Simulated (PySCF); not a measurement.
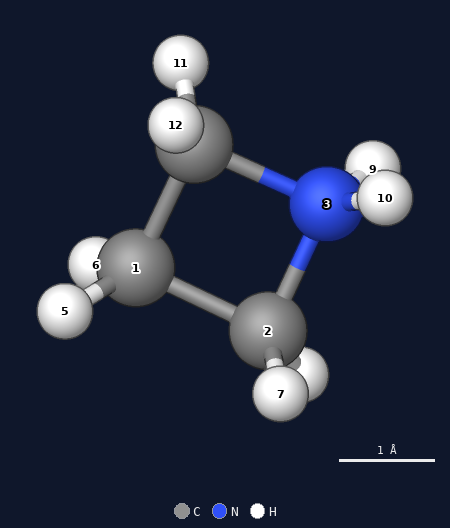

The structure as given in the input (ball-and-stick view, seen at a tilt; atoms are numbered from 1 in the order of the input).

C3H8N (charge +1): geometry relaxation

- system: C3H8N, charge +1, SMILES C1C[NH2+]C1
- method: PBE0-D3(BJ)/def2-SVP geometry optimisation, gas phase (PySCF 2.14.0)

### Input file
```
{"job": {"xc": "PBE0", "basis": "def2-SVP", "d3": "d3bj", "grid": 1, "shake": 0.01, "kind": "geom"}, "charge": 1, "multiplicity": 1}
C      0.276460     1.042690     0.040670
C     -1.019380     0.223630     0.213320
N     -0.281010    -1.013060    -0.165680
C      1.060220    -0.247050    -0.109260
H      0.531110     1.678510     0.874140
H      0.254620     1.686120    -0.862400
H     -1.365310     0.180990     1.241620
H     -1.829940     0.454550    -0.455290
H     -0.489890    -1.349520    -1.075080
H     -0.346580    -1.801710     0.501300
H      1.629010    -0.368040    -0.989960
H      1.620370    -0.515390     0.777570
```

The first line tells a small driver script what to run in PySCF; the rest is the geometry in Å.

Launch command:
```bash
OMP_NUM_THREADS=1 python <driver script> task.json out
```

### Log
```
step   0  E = -173.28178365  max force = 0.034807
step   1  E = -173.28661021  max force = 0.010993
step   2  E = -173.28684885  max force = 0.001525
step   3  E = -173.28686637  max force = 0.000392
step   4  E = -173.28687048  max force = 0.000419
optimisation converged
```

### Trajectory as extended XYZ (Å, eV, eV/Å), 5 frames, from step=0 to step=4
```
12
Properties=species:S:1:pos:R:3:forces:R:3 step=0 energy=-4715.23751
C     0.2765    1.0427    0.0407   -0.7748   0.6588  -0.7673
C    -1.0194    0.2236    0.2133    0.9254   0.8090   0.1998
N    -0.2810   -1.0131   -0.1657    1.3038  -0.2753   1.7898
C     1.0602   -0.2470   -0.1093   -1.5964   0.2010   0.8631
H     0.5311    1.6785    0.8741    0.2524   0.2984   0.5581
H     0.2546    1.6861   -0.8624    0.1121  -0.2923   0.2080
H    -1.3653    0.1810    1.2416   -0.2301  -0.2135   0.3293
H    -1.8299    0.4546   -0.4553   -0.6453   0.0233  -0.4279
H    -0.4899   -1.3495   -1.0751   -0.3925  -0.6207  -1.4404
H    -0.3466   -1.8017    0.5013   -0.0957   0.1654  -0.3524
H     1.6290   -0.3680   -0.9900    0.8898  -0.3586  -1.2965
H     1.6204   -0.5154    0.7776    0.2512  -0.3956   0.3364
12
Properties=species:S:1:pos:R:3:forces:R:3 step=1 energy=-4715.36884
C     0.4058    0.9978    0.0675    0.0760   0.0080   0.1510
C    -0.8809    0.1847    0.2312   -0.2166   0.0196  -0.0184
N    -0.1402   -1.0861   -0.1335   -0.0471  -0.0640  -0.5653
C     1.1744   -0.3217   -0.0577    0.1852  -0.2381  -0.2920
H     0.6796    1.6312    0.9215   -0.0046  -0.0252  -0.0342
H     0.4357    1.6027   -0.8444   -0.0286   0.0656  -0.0775
H    -1.2586    0.0999    1.2588    0.0100   0.0347  -0.0181
H    -1.7174    0.3875   -0.4533    0.0587  -0.0257   0.0646
H    -0.3581   -1.4338   -1.0857    0.0936   0.1818   0.3770
H    -0.2588   -1.8837    0.4969    0.0426  -0.0661   0.1421
H     1.7848   -0.4831   -0.9672   -0.1384   0.0517   0.3117
H     1.7362   -0.6446    0.8301   -0.0308   0.0577  -0.0409
12
Properties=species:S:1:pos:R:3:forces:R:3 step=2 energy=-4715.37534
C     0.4063    0.9958    0.0661    0.0352   0.0309   0.0090
C    -0.8843    0.1847    0.2300   -0.0224   0.0072   0.0163
N    -0.1403   -1.0857   -0.1382   -0.0029  -0.0624  -0.0784
C     1.1746   -0.3260   -0.0614   -0.0250  -0.0464  -0.0764
H     0.6816    1.6263    0.9202    0.0032   0.0016  -0.0048
H     0.4325    1.6056   -0.8465   -0.0109   0.0005   0.0064
H    -1.2586    0.1039    1.2585    0.0032  -0.0033   0.0005
H    -1.7212    0.3867   -0.4503    0.0086  -0.0092  -0.0047
H    -0.3568   -1.4291   -1.0825    0.0098   0.0416   0.0559
H    -0.2519   -1.8831    0.4991    0.0206   0.0203   0.0160
H     1.7871   -0.4854   -0.9589   -0.0042   0.0054   0.0460
H     1.7336   -0.6427    0.8281   -0.0152   0.0138   0.0141
12
Properties=species:S:1:pos:R:3:forces:R:3 step=3 energy=-4715.37581
C     0.4069    0.9965    0.0647    0.0046  -0.0040  -0.0021
C    -0.8841    0.1844    0.2301   -0.0048   0.0084   0.0190
N    -0.1404   -1.0863   -0.1395    0.0119  -0.0127   0.0144
C     1.1731   -0.3270   -0.0632   -0.0192   0.0029  -0.0126
H     0.6835    1.6266    0.9185    0.0035   0.0005  -0.0006
H     0.4308    1.6070   -0.8474   -0.0063  -0.0036   0.0007
H    -1.2567    0.1031    1.2591   -0.0009  -0.0017   0.0002
H    -1.7215    0.3847   -0.4496    0.0003   0.0006  -0.0066
H    -0.3580   -1.4284   -1.0818   -0.0086   0.0019  -0.0165
H    -0.2485   -1.8818    0.5006    0.0065   0.0089  -0.0006
H     1.7885   -0.4871   -0.9565    0.0201  -0.0049  -0.0057
H     1.7291   -0.6407    0.8292   -0.0073   0.0037   0.0107
12
Properties=species:S:1:pos:R:3:forces:R:3 step=4 energy=-4715.37593
C     0.4066    0.9964    0.0632   -0.0018  -0.0036   0.0005
C    -0.8842    0.1842    0.2309    0.0027   0.0036   0.0086
N    -0.1401   -1.0865   -0.1398    0.0072   0.0002   0.0215
C     1.1727   -0.3271   -0.0639   -0.0070   0.0132  -0.0019
H     0.6844    1.6270    0.9162    0.0032   0.0026  -0.0018
H     0.4285    1.6063   -0.8493   -0.0035  -0.0030  -0.0021
H    -1.2556    0.1028    1.2603   -0.0005  -0.0015  -0.0002
H    -1.7220    0.3838   -0.4485   -0.0004   0.0013  -0.0024
H    -0.3591   -1.4280   -1.0820   -0.0071  -0.0044  -0.0162
H    -0.2463   -1.8812    0.5013   -0.0002  -0.0029  -0.0047
H     1.7911   -0.4882   -0.9552    0.0124  -0.0051  -0.0059
H     1.7265   -0.6386    0.8307   -0.0052  -0.0003   0.0047
```

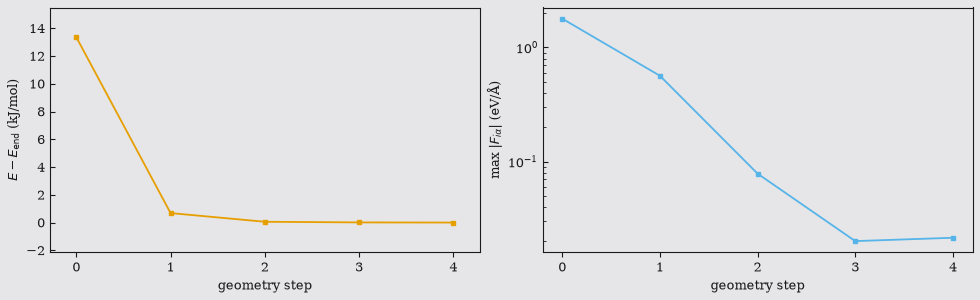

Progress of the relaxation, step by step (steps are counted from 0).

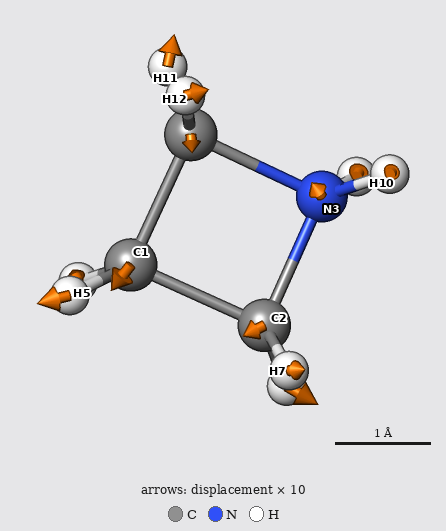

The starting structure with the displacements as orange arrows, magnified 10 times (ball-and-stick view, seen on its broad side). The two geometries are laid on each other by the best rigid fit. The energy falls by 13.4 kJ/mol in 4 geometry steps. Largest force component: 1.8 eV/Å at the start, 0.021 eV/Å at the end. H8 moves most after the best rigid fit: 0.039 Å. By element the largest moves are H 0.039 Å, C 0.036 Å, N 0.022 Å. Among the contacts that change: C4–H11 1.055 → 1.097 Å, N3–H9 0.992 → 1.026 Å, C2–N3 1.489 → 1.519 Å, N3–C4 1.546 → 1.519 Å. Among the angles that change: H11–C4–H12 112.1° → 109.7°, C4–N3–H10 114.1° → 116.4°, N3–C2–H7 111.5° → 109.4°. (Atoms are counted from 1 in the order of the input.)

### Results in brief

```tsv
quantity	value
outcome	converged
total energy	−173.286870 hartree
point group	Cs
hardware	1 CPU thread, shared host
wall time	34 s
peak memory	0.41 GiB
```

Hardware used: one thread of Intel Xeon at 2.5 GHz. The machine was shared with other jobs.
